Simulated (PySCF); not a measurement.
# C₃H₆F₂Si (SMILES C=C(F)C[SiH2]F): what the fields show

```csv
atom,x (Å),y (Å),z (Å)
C,2.0626,0.1460,-0.2066
C,0.9606,-0.5326,0.0500
F,0.8480,-1.8072,-0.4101
C,-0.2552,-0.0850,0.7761
Si,-1.7213,0.2156,-0.4162
F,-1.6118,1.7618,-0.8575
H,2.1768,1.1557,0.1378
H,2.8716,-0.2898,-0.7638
H,-0.0278,0.8261,1.3271
H,-0.5276,-0.8579,1.4967
H,-1.6250,-0.5484,-1.6453
H,-2.9895,0.1148,0.2891
```

Geometry: GFN2-xTB, dihedral held.

Level of theory: PySCF 2.14.0, PBE0/pcSseg-1, SCF density, gas phase, non-relativistic.

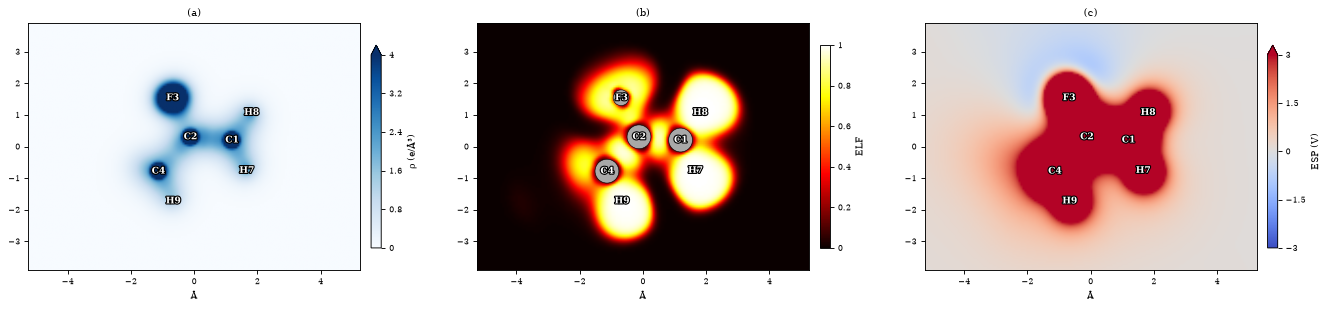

Figure 1. (a) total electron density; (b) ELF; (c) molecular electrostatic potential on the plane of atoms H7, C1 and H8. Grey discs cover the atomic cores in the ELF map.

### Interpret the plot.

The section cuts through C, F and H sites.
C–C (1.32 Å): ρ is about 2.4 e/Å³ halfway; the ELF peaks at about 0.95 between the atoms; a short, multiple covalent bond.
C–F (1.36 Å): ρ is about 2.2 e/Å³ halfway, with its minimum of 1.7 e/Å³ about 0.5 Å from C; the ELF peaks at about 0.85 between the atoms, as expected for a polar covalent bond.
C–H (1.07 Å): the density is about 2 e/Å³ at the midpoint; the ELF climbs to about 1 towards the hydrogen, as it does in any bond to H; a covalent bond by its length.
C–C (1.49 Å): the density is about 1.8 e/Å³ at the midpoint; the ELF peaks at about 0.95 between the atoms; a covalent bond.
The ELF also peaks beside F3, away from the bonds: lone-pair regions.
In this plane, outside the dense part of the molecule, the potential is most negative (−0.9 V) near F3.

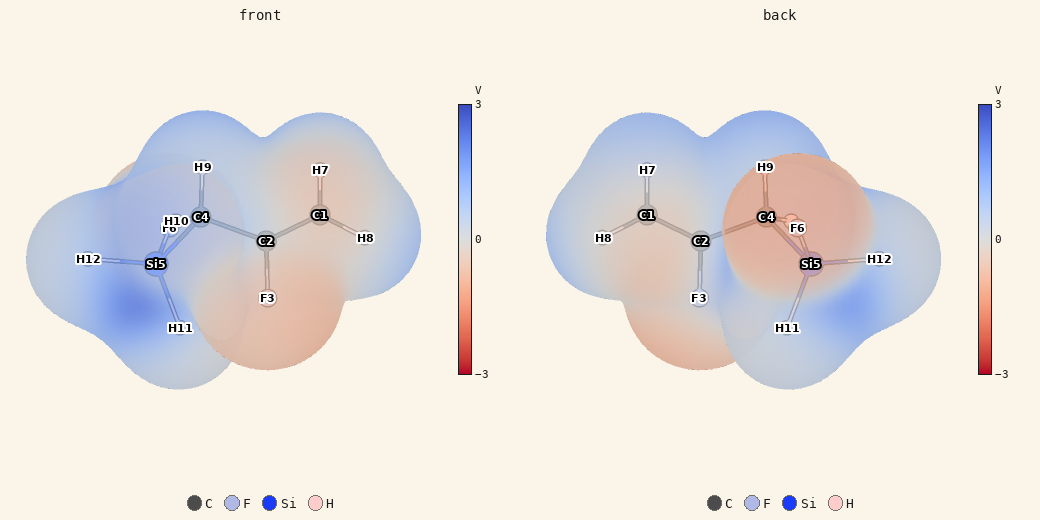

Figure 2. The electrostatic potential painted on the density surface at 0.002 e/bohr³, seen from the front and from behind; the colour scale runs from red (negative) to blue (positive).

### Describe the electrostatic potential map.

The most negative region (about −1.1 V) lies over F6, the most positive (about +2.0 V) over Si5.

Timing: the PBE0/pcSseg-1 NMR shielding run behind this (12 atoms in its input) needed 27 s on one thread of Arm Neoverse N1, with a peak memory of 0.68 GiB. The host was shared with other jobs.
